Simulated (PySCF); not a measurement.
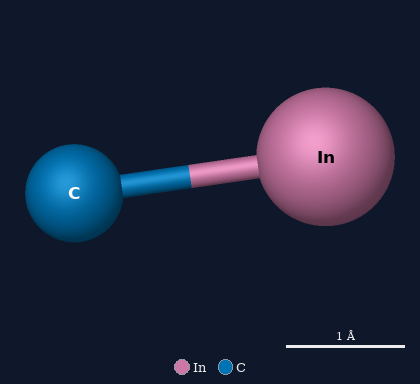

A diatomic species, drawn at its LC-wPBE/aug-cc-pVDZ(-PP) (UKS) bond length. The species has charge −1 and is a spin triplet. Singly occupied orbitals: π↑ σ↑. Program: PySCF 2.14.0; In aug-cc-pVDZ-PP with ECP28, C aug-cc-pVDZ; scalar-relativistic core potentials.

Give the equilibrium distance, the harmonic wavenumber and the dissociation energy to ground-configuration atoms with B2PLYP/aug-cc-pVDZ(-PP) (UKS); BP86/aug-cc-pVDZ(-PP) (UKS); LC-wPBE/aug-cc-pVDZ(-PP) (UKS); MP2/aug-cc-pVDZ(-PP) (ROHF); SCS-MP2/aug-cc-pVDZ(-PP) (ROHF); TPSS/aug-cc-pVDZ(-PP) (UKS); r2SCAN/aug-cc-pVDZ(-PP) (UKS).

The species is CIn⁻.

| level | r_e (Å) | ω_e (cm⁻¹) | D_e (eV) |
| --- | --- | --- | --- |
| B2PLYP/aug-cc-pVDZ(-PP) (UKS) | 2.155 | 437 | 2.16 |
| BP86/aug-cc-pVDZ(-PP) (UKS) | 2.132 | 495 | 2.50 |
| LC-wPBE/aug-cc-pVDZ(-PP) (UKS) | 2.159 | 422 | 2.03 |
| MP2/aug-cc-pVDZ(-PP) (ROHF) | 2.128 | 568 | 2.10 |
| SCS-MP2/aug-cc-pVDZ(-PP) (ROHF) | 2.136 | 555 | 2.08 |
| TPSS/aug-cc-pVDZ(-PP) (UKS) | 2.133 | 484 | 2.39 |
| r2SCAN/aug-cc-pVDZ(-PP) (UKS) | 2.147 | 466 | 2.39 |

The determinant isn't a pure spin state (⟨S²⟩ up to 2.61).
